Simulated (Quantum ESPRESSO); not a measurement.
# Band gap under strain: black phosphorene monolayer

Runs of a black phosphorene monolayer, by vdW-DF-cx in Quantum ESPRESSO; each point is a run of its own.

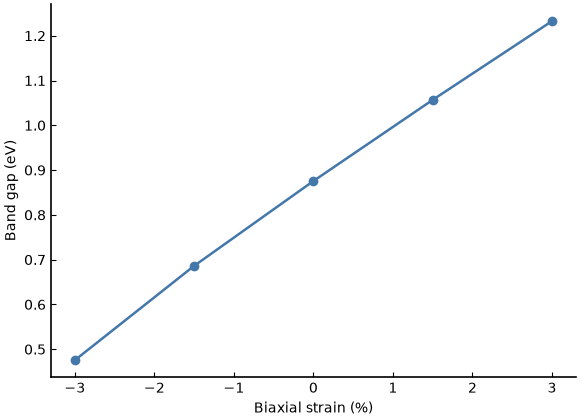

The gap is 0.88 eV in the starting cell, from which the strain counts, 0.48 eV at −3 % and 1.23 eV at +3 %. The gaps are taken between the mesh's k-points, so a finer mesh can make them a little smaller.

Values given without a source come from calculations.

Cost of the run (Quantum ESPRESSO, whole script of 5 runs, vdW-DF-cx, P, k-mesh 8×12×1, cutoff 40 Ry): 15 min of wall time on 2 MPI ranks of Arm Neoverse V1, shared host.

[This study's Quantum ESPRESSO runs used version 7.5.]
